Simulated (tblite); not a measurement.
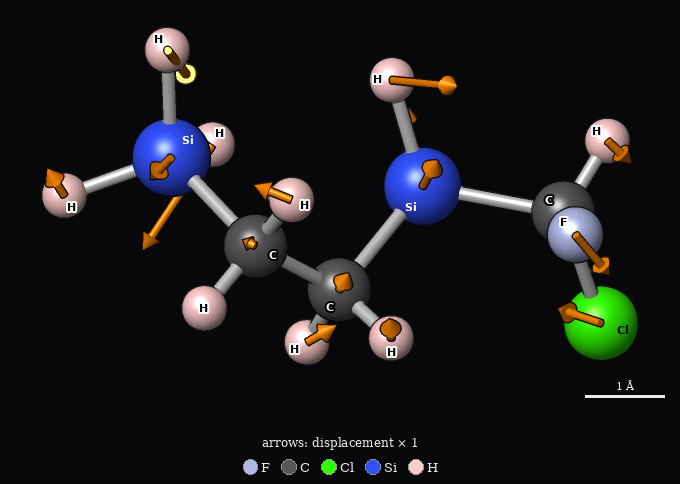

This is a relaxation of C3H10ClFSi2. The starting structure is drawn; orange arrows show the displacements, at their true length. The two geometries are superimposed by the best rigid fit.

A ball-and-stick model, seen at a tilt.

The calculation used GFN2-xTB geometry optimisation, gas phase (tblite 0.8.0). 

Q: Which element moves most?

A: Hydrogen: up to 1.65 Å, against 0.87 Å for fluorine.

Q: What happened in the run?

A: An H atom moves most after the best rigid fit: 1.65 Å. Largest moves by element: H 1.65 Å, F 0.87 Å, Cl 0.86 Å, Si 0.68 Å, C 0.38 Å. Among the contacts that change: Si–Si 3.294 → 3.692 Å, C–Si 1.858 → 1.934 Å, C–Si 1.858 → 1.902 Å, C–C 1.502 → 1.530 Å. Bond angles that change, for instance: Si–C–H 106.6° → 115.3°, C–Si–H 107.4° → 115.2°, C–C–Si 108.1° → 114.8°. Among other motions, groups turn about C–Si by about 60°, C–Si by about 50°. Over 214 geometry steps the energy falls by 12.9 kcal/mol. The run took 1.6 s on 1 thread of Arm Neoverse V2, with other jobs on the host.
